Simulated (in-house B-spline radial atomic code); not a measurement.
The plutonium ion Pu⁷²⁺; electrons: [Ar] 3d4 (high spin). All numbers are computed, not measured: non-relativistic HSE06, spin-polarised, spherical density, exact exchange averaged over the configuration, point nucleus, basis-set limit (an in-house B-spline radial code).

Wanted: the radial probability densities P² of 3d up and 3p up.

3d up: outer maximum at 0.109 bohr, ⟨r⟩ = 0.128 bohr, 0 nodes, eigenvalue −8870 eV; 3p up: outer maximum at 0.141 bohr, ⟨r⟩ = 0.150 bohr, 1 node, eigenvalue −9253 eV.

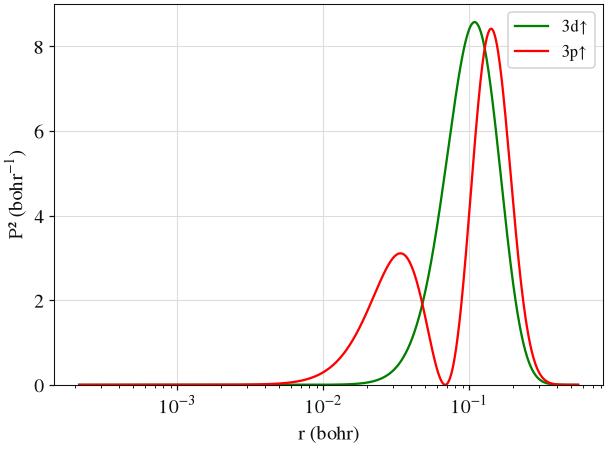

Cost: the run behind this took 0.78 s of wall time on one thread (processor not recorded).
